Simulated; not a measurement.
# Layer-resolved density of states of F/Pt(100)

The density of states of F/Pt(100), projected onto the atoms of each layer (PBE, 6 × 6 k-points in the plane). Symbols along the top name the layers, the dashed line is the Fermi level. The brightest or darkest 1 % of values share one colour.

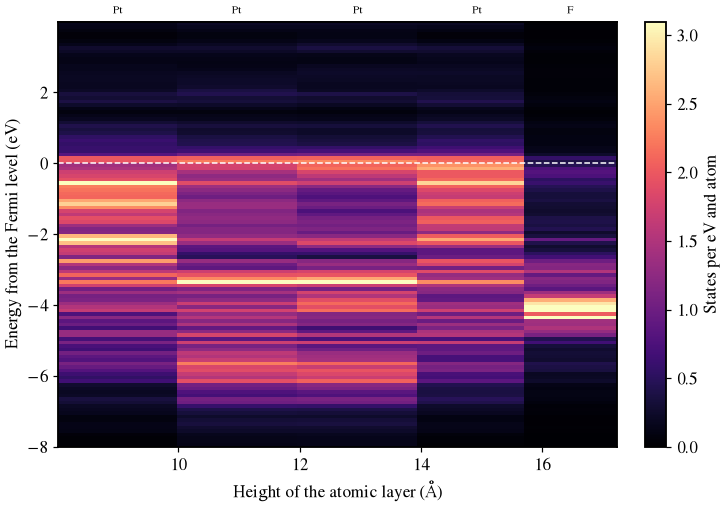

The filled F states in this window gather around −4.1 eV: 54 % of them lie within 0.75 eV of it. Within 1 eV of the Fermi level the Pt layer at 14.9 Å has the most states, 1.50 per eV and atom, and the F layer at 16.5 Å the fewest, 0.37. There is one F atom to 15.4 Å² of surface. F sits on the upper face alone, in hollows; whether it would rather sit elsewhere isn't told here. The lower face is bare. Spin–orbit coupling is left out.

Values given without a source come from calculations.

The run (relaxation of atoms and DOS, PBE, Pt8F, 18 atoms, k-mesh 6×6×1, cutoff 420 eV) took 6.6 min on 4 threads of Arm Neoverse V1, shared host.
